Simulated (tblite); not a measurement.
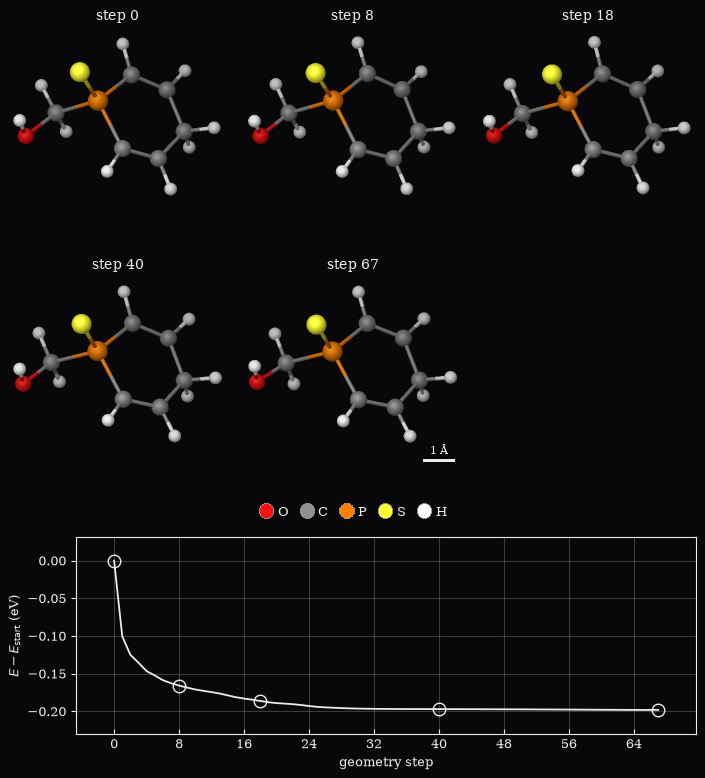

Frames of a relaxation of C6H9OPS, marked on the history of the run. The picture is a ball-and-stick view, seen from a free direction.

Level of theory: tblite 0.8.0, GFN2-xTB geometry optimisation, gas phase. 

**What happens along the run?**

The atom that moves furthest after the best rigid fit is an H atom (0.26 Å). Largest moves by element: H 0.26 Å, C 0.16 Å, O 0.16 Å, S 0.14 Å, P 0.13 Å. Near-neighbour distances that change, for instance: C–P 1.812 → 1.871 Å, C–O 1.448 → 1.391 Å, C–P 1.764 → 1.799 Å, C–C 1.346 → 1.328 Å. Among the angles between lasting bonds that change: C–P–C 100.7° → 106.6°, S–P–C 119.1° → 114.6°, O–C–H 107.9° → 112.1°. After 67 geometry steps the energy has fallen by 0.198 eV. From step 0 to 8: a C atom moves most (0.07 Å), energy −0.166 eV. From step 8 to 18: an H atom moves most (0.10 Å), energy −0.020 eV. From step 18 to 40: an H atom moves most (0.09 Å), energy −0.011 eV. From step 40 to 67: an H atom moves most (0.09 Å), energy −0.001 eV.

```
step  E − E(0), eV
   0        0.0000
   1       -0.1003
   2       -0.1249
   3       -0.1354
   4       -0.1466
   5       -0.1522
   6       -0.1586
   7       -0.1625
   8       -0.1658
   9       -0.1685
  10       -0.1709
  13       -0.1763
  16       -0.1830
  19       -0.1878
  22       -0.1904
  25       -0.1940
  28       -0.1956
  31       -0.1964
  34       -0.1968
  37       -0.1969
  40       -0.1970
  43       -0.1970
  46       -0.1972
  49       -0.1973
  52       -0.1974
  55       -0.1975
  58       -0.1977
  61       -0.1979
  64       -0.1980
  67       -0.1981
```

Timing: the GFN2-xTB geometry optimisation behind this (18 atoms in its input) took 0.57 s on one thread of Arm Neoverse V1, with a peak memory of 0.18 GiB. The host was shared with other jobs, which can slow a run.
